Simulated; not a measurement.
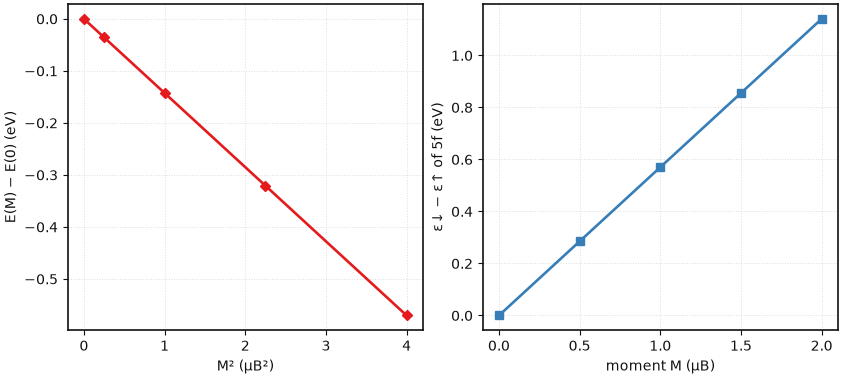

For Fm⁺ in [Rn] 5f12 7s1, the spin moment of the 5f shell is fixed at a series of values. Theory: scalar-relativistic Kohn-Sham, PBE, spin-polarised, spherical densities, point nucleus (computed with the in-house radial solver). The plot shows the energy and the exchange splitting.

What is the spin-polarisation energy, and which exchange integral follows?

Answer. The energy falls with the moment, to −0.570 eV at M = 2 μB, the largest moment run, in line with Hund's first rule (at fractional spins the functional's fractional-spin error adds to the fall). A fit E = −I M²/4 gives an exchange integral I of about 0.57 eV, and the exchange splitting grows nearly in proportion to M, to 1.14 eV (0.57 eV per μB).

Timing: 5 timed runs behind this needed 0.59 to 0.78 s of wall time each (median 0.6 s), on one thread (processor not recorded).
